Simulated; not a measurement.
# Pt on the C site in C: how the atoms around it move

Pt on the C site in C, a crystal with space group Fd3̄m: neutral, in a supercell of 128 atoms. The atoms were relaxed with PBEsol.

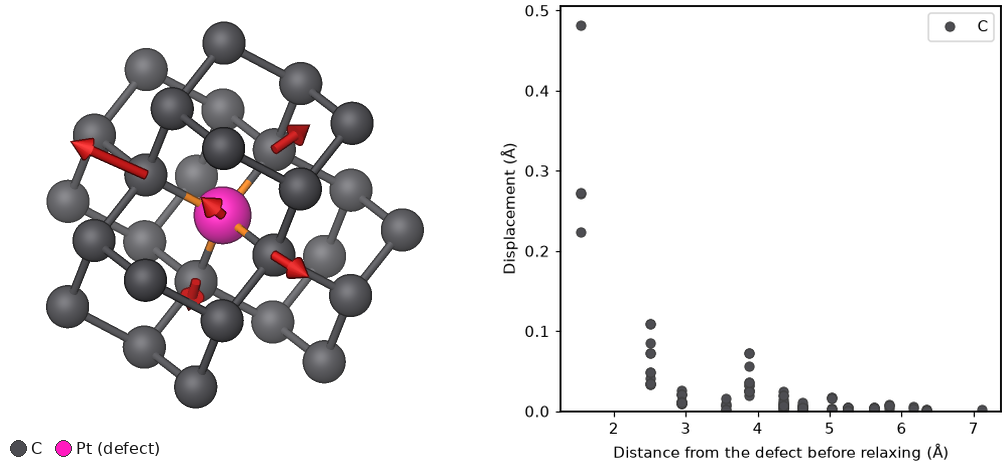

Left: the surroundings of the defect before relaxing, with arrows 3 times as long as the displacements. Right: how far each other atom moves.

The nearest neighbours of the Pt atom are four C. Their distance from it grows from 1.54 to 1.86 Å on average. Pt itself leaves the site's centre by 0.18 Å. The largest displacement of another atom is 0.48 Å; beyond 5.0 Å, half the shortest distance between a defect and its periodic image, no atom moves by more than 0.01 Å.

Run time: 3.7 min on 4 threads of Arm Neoverse V1, shared host (relaxation of atoms, PBEsol, PtC127, 128 atoms, k-mesh 1×1×1, cutoff 420 eV).
